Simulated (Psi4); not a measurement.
# Single-point calculation of SiNH$_{2}$F$_{2}$

SiNH$_{2}$F$_{2}$, multiplicity 2, SMILES [NH][SiH](F)F, computed with HF/def2-TZVP, UHF (Psi4 1.11).

The run did not end well. The geometry comes from this level: PBE0-D4/def2-TZVP.

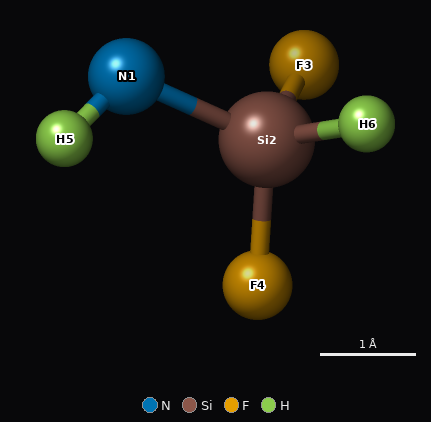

Figure 1. The structure (ball-and-stick view, seen at a tilt; atoms are numbered from 1 in the order of the input). Bond lengths as drawn: F–Si 1.58 to 1.59 Å, H–N 1.02 Å, H–Si 1.47 Å and N–Si 1.73 Å.

## Input file (job.py)
```python
import psi4

psi4.set_memory('1600 MB')
psi4.set_num_threads(1)
psi4.set_output_file('psi4.out', False)

geom = psi4.geometry("""
0 2
N     -0.025400     1.001700    -0.903700
Si     0.188000    -0.244900     0.273000
F      1.578700    -0.941400    -0.004700
F     -0.908600    -1.390200     0.207400
H     -0.977800     1.156700    -1.236500
H      0.187200     0.354100     1.618300
units angstrom
symmetry c1
""")

psi4.set_options({
    'basis': 'def2-TZVP',
    'reference': 'uhf',
    'scf_type': 'df',
    'damping_percentage': 30,
})

energy_value = psi4.energy('hf')
print(f'hf energy: {energy_value:.10f} Eh')
```

Run as:
```bash
python job.py
```

## Output
```
Psi4 1.11 release

   => Loading Basis Set <=

    Name: DEF2-TZVP
    Role: ORBITAL
    Keyword: BASIS

         ---------------------------------------------------------
                                   SCF
                              UHF Reference
                        1 Threads,   1525 MiB Core
         ---------------------------------------------------------

  ==> Geometry <==

    Molecular point group: c1
    Full point group: C1

    Geometry (in Angstrom), charge = 0, multiplicity = 2:

       Center              X                  Y                   Z               Mass
    ------------   -----------------  -----------------  -----------------  -----------------
         N           -0.230760690829     1.435870729442    -0.894173353956    14.003074004430
         SI          -0.017360690829     0.189270729442     0.282526646044    27.976926534650
         F            1.373339309171    -0.507229270558     0.004826646044    18.998403162730
         F           -1.113960690829    -0.956029270558     0.216926646044    18.998403162730
         H           -1.183160690829     1.590870729442    -1.226973353956     1.007825032230
         H           -0.018160690829     0.788270729442     1.627826646044     1.007825032230

  Running in c1 symmetry.

  Rotational constants: A =      0.23946  B =      0.22821  C =      0.13326 [cm^-1]
  Rotational constants: A =   7178.93790  B =   6841.48720  C =   3994.93146 [MHz]
  Nuclear repulsion =  175.745953143268252

  Charge       = 0
  Multiplicity = 2
  Electrons    = 41
  Nalpha       = 21
  Nbeta        = 20

  ==> Algorithm <==

  SCF Algorithm Type is DF.
  DIIS enabled.
  MOM disabled.
  Fractional occupation disabled.
  Guess Type is SAD.
  Energy threshold   = 1.00e-06
  Density threshold  = 1.00e-06
  Integral threshold = 1.00e-12

  ==> Primary Basis <==

  Basis Set: DEF2-TZVP
    Blend: DEF2-TZVP
    Number of shells: 54
    Number of basis functions: 142
    Number of Cartesian functions: 162
    Spherical Harmonics?: true
    Max angular momentum: 3

   => Loading Basis Set <=

    Name: (DEF2-TZVP AUX)
    Role: JKFIT
    Keyword: DF_BASIS_SCF

  ==> Integral Setup <==

  DFHelper Memory: AOs need 0.063 GiB; user supplied 1.118 GiB.
  SCF_SUBTYPE=INCORE selected. In-core MEM_DF algorithm will be used.
  Using in-core AOs.

  ==> MemDFJK: Density-Fitted J/K Matrices <==

    J tasked:                   Yes
    K tasked:                   Yes
    wK tasked:                   No
    Memory [MiB]:              1144
    Algorithm:                 Core
    Schwarz Cutoff:           1E-12
    Mask sparsity (%):       2.2416
    Fitting Condition:        1E-10

   => Auxiliary Basis Set <=

  Basis Set: (DEF2-TZVP AUX)
    Blend: DEF2-UNIVERSAL-JKFIT
    Number of shells: 125
    Number of basis functions: 395
    Number of Cartesian functions: 474
    Spherical Harmonics?: true
    Max angular momentum: 4

  Minimum eigenvalue in the overlap matrix is 2.5938542317E-03.
  Reciprocal condition number of the overlap matrix is 4.7587211904E-04.
    Using symmetric orthogonalization.

  ==> Pre-Iterations <==

  SCF Guess: Superposition of Atomic Densities via on-the-fly atomic UHF (no occupation information).

   -------------------------
    Irrep   Nso     Nmo
   -------------------------
     A        142     142
   -------------------------
    Total     142     142
   -------------------------

  ==> Iterations <==

                           Total Energy        Delta E     RMS |[F,P]|

   @DF-UHF iter SAD:  -542.46650330440582   -5.42467e+02   0.00000e+00
   @DF-UHF iter   1:  -543.50513101742956   -1.03863e+00   3.86201e-03 ADIIS/DIIS
   @DF-UHF iter   2:  -543.62487050754874   -1.19739e-01   2.35938e-03 ADIIS/DIIS/DAMP=30%
   @DF-UHF iter   3:  -543.40374764500712    2.21123e-01   6.33094e-04 ADIIS/DIIS/DAMP=30%
   @DF-UHF iter   4:  -543.63350045599418   -2.29753e-01   5.18840e-04 ADIIS/DIIS/DAMP=30%
   @DF-UHF iter   5:  -543.62796398145167    5.53647e-03   2.06055e-04 ADIIS/DIIS/DAMP=30%
   @DF-UHF iter   6:  -543.65668399474794   -2.87200e-02   1.11196e-04 ADIIS/DIIS/DAMP=30%
   @DF-UHF iter   7:  -543.66866232793291   -1.19783e-02   8.13393e-05 DIIS/DAMP=30%
   @DF-UHF iter   8:  -543.66907923780934   -4.16910e-04   6.31401e-05 DIIS/DAMP=30%
   @DF-UHF iter   9:  -543.67248603744224   -3.40680e-03   5.51069e-05 DIIS/DAMP=30%
[... 81 lines of further cycles ...]
   @DF-UHF iter  91:  -543.67227323484747    3.20210e-04   4.78563e-05 DIIS/DAMP=30%
   @DF-UHF iter  92:  -543.67256620080116   -2.92966e-04   7.87238e-05 DIIS/DAMP=30%
   @DF-UHF iter  93:  -543.67266951096553   -1.03310e-04   7.41302e-05 DIIS/DAMP=30%
   @DF-UHF iter  94:  -543.67267067804983   -1.16708e-06   6.63261e-05 DIIS/DAMP=30%
   @DF-UHF iter  95:  -543.67253022377554    1.40454e-04   5.54127e-05 DIIS/DAMP=30%
   @DF-UHF iter  96:  -543.67235565164196    1.74572e-04   5.95796e-05 DIIS/DAMP=30%
   @DF-UHF iter  97:  -543.67233310338611    2.25483e-05   6.89126e-05 DIIS/DAMP=30%
   @DF-UHF iter  98:  -543.67263993219558   -3.06829e-04   8.51637e-05 DIIS/DAMP=30%
   @DF-UHF iter  99:  -543.67265425956850   -1.43274e-05   6.52519e-05 DIIS/DAMP=30%
   @DF-UHF iter 100:  -543.67259001496211    6.42446e-05   5.74928e-05 DIIS/DAMP=30%

PsiException: Could not converge SCF iterations in 100 iterations.

  Failed to converge.
```

## Standard output
```
Traceback (most recent call last):
  [frames left out]
psi4.driver.p4util.exceptions.SCFConvergenceError: Could not converge SCF iterations in 100 iterations.
```

## What the run reported

```json
{"quantity": "outcome", "value": "not converged"}
{"quantity": "hardware", "value": "1 thread of Intel Xeon (Granite Rapids), 64 GiB of memory available, shared host"}
{"quantity": "wall time", "value": "6.6 s"}
{"quantity": "peak memory", "value": "0.26 GiB"}
```

## Diagnosis

The run did not converge: “psi4.driver.p4util.exceptions.SCFConvergenceError: Could not converge SCF iterations in 100 iterations.” Its last values aren't those of a finished run.
